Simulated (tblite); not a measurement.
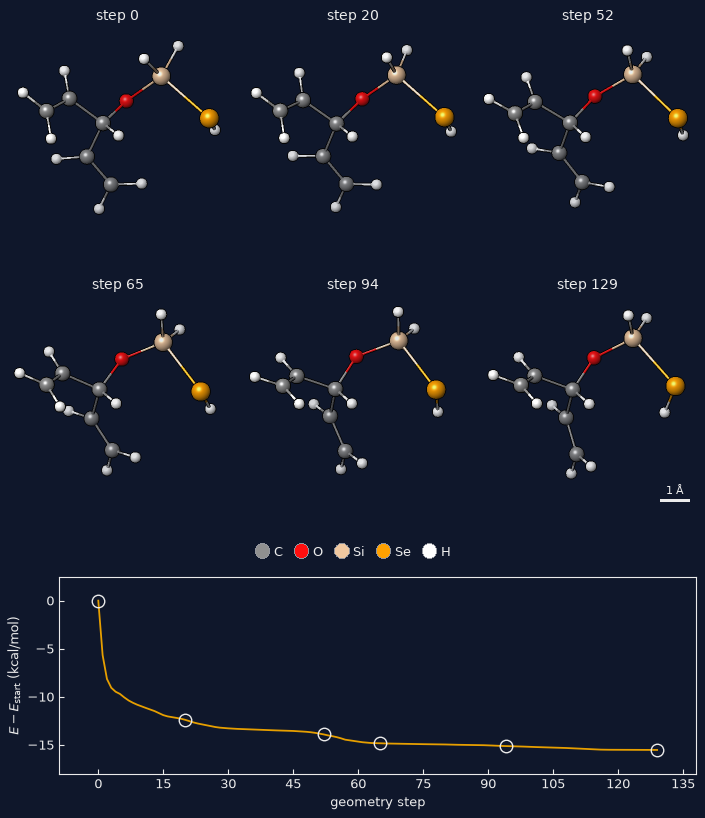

Frames of a relaxation of C5H10OSeSi, marked on the history of the run. A ball-and-stick model, seen at a tilt.

All numbers below come from tblite, GFN2-xTB geometry optimisation, gas phase. 

Question: What happens along the run?

Answer: The energy falls by 15.5 kcal/mol in 129 geometry steps. The atom that moves furthest after the best rigid fit is an H atom (1.55 Å). Largest moves by element: H 1.55 Å, C 0.56 Å, O 0.53 Å, Si 0.25 Å, Se 0.14 Å. Near-neighbour distances that change, for instance: O–Si 1.744 → 1.607 Å, H–Se 1.544 → 1.435 Å, C–C 1.350 → 1.319 Å, C–C 1.529 → 1.502 Å. Among the angles between lasting bonds that change: C–O–Si 110.5° → 129.9°, O–Si–H 108.9° → 101.0°, H–Si–H 109.7° → 117.3°. Among other motions, groups turn about C–C by about 60°, C–C by about 35°, O–Si by about 30°. Cost: 2 s on 1 thread of Arm Neoverse N1, on a shared host. From step 0 to 20: an H atom moves most (0.38 Å), energy −12.4 kcal/mol. From step 20 to 52: an H atom moves most (0.44 Å), energy −1.52 kcal/mol. From step 52 to 65: an H atom moves most (0.44 Å), energy −0.93 kcal/mol. From step 65 to 94: an H atom moves most (0.46 Å), energy −0.28 kcal/mol. From step 94 to 129: an H atom moves most (0.42 Å), energy −0.41 kcal/mol.

```
step  E − E(0), kcal/mol
   0                0.00
   1               -5.66
   2               -8.15
   3               -9.06
   4               -9.47
   5               -9.70
   6              -10.06
   7              -10.38
   8              -10.62
   9              -10.83
  10              -11.00
  16              -12.04
  23              -12.78
  29              -13.25
  35              -13.39
  41              -13.49
  48              -13.64
  54              -14.09
  60              -14.67
  66              -14.85
  73              -14.91
  79              -14.95
  85              -15.01
  91              -15.07
  98              -15.18
 104              -15.26
 110              -15.37
 116              -15.49
 123              -15.52
 129              -15.53
```
